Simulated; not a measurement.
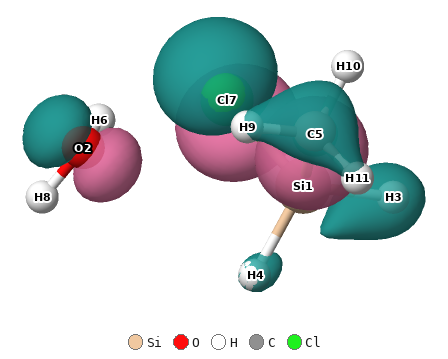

The picture shows: CH5ClSi···H2O. The HOMO at ±0.15 Å⁻³ᐟ² (teal and pink are the two phases), seen from one side.

The product side of a reaction path; geometry: PBE0-D4/def2-TZVP.

All numbers below come from an electronic-structure code, RKS PBE0-D4/def2-TZVPP.

Input file:

```
crystal:
  periodic: [false, false, false]
  atoms:
    - {symbol: Si, position_ang: [-0.777876, 0.279524, -0.943643]}
    - {symbol: O, position_ang: [1.737001, 0.753212, 1.436534]}
    - {symbol: H, position_ang: [-1.738402, 0.119625, -2.063019]}
    - {symbol: H, position_ang: [-1.072234, 1.537690, -0.218153]}
    - {symbol: C, position_ang: [-0.745339, -1.196335, 0.173441]}
    - {symbol: H, position_ang: [1.978330, 0.788007, 0.504897]}
    - {symbol: Cl, position_ang: [1.081746, 0.532834, -1.839886]}
    - {symbol: H, position_ang: [1.770838, 1.663371, 1.738673]}
    - {symbol: H, position_ang: [-0.026067, -1.032079, 0.978087]}
    - {symbol: H, position_ang: [-0.471691, -2.097905, -0.378213]}
    - {symbol: H, position_ang: [-1.736207, -1.347746, 0.611382]}
basis:
  gaussian: {orbitals: def2-TZVPP}
hamiltonian: {xc: pbe0, dispersion: d4}
output: {orbitals: {seedname: orbitals}}
```

Run with:

```sh
dft run in.yaml --threads 4 --pin off --events-out ev --progress --plain --max-ram 9574MiB
```

**Where does this orbital lie, and at what energy?**

Its weight (Hirshfeld) is mainly on Cl7 (about 45 %), C5 (about 15 %), Si1 (about 15 %) and O2 (about 10 %). Its energy is −8.81 eV.

Timing: the PBE0-D4/def2-TZVPP run behind this (11 atoms in its input) took 4 s (wall time) on 4 threads of Arm Neoverse V1. The host was shared with other jobs. The program was a development build.
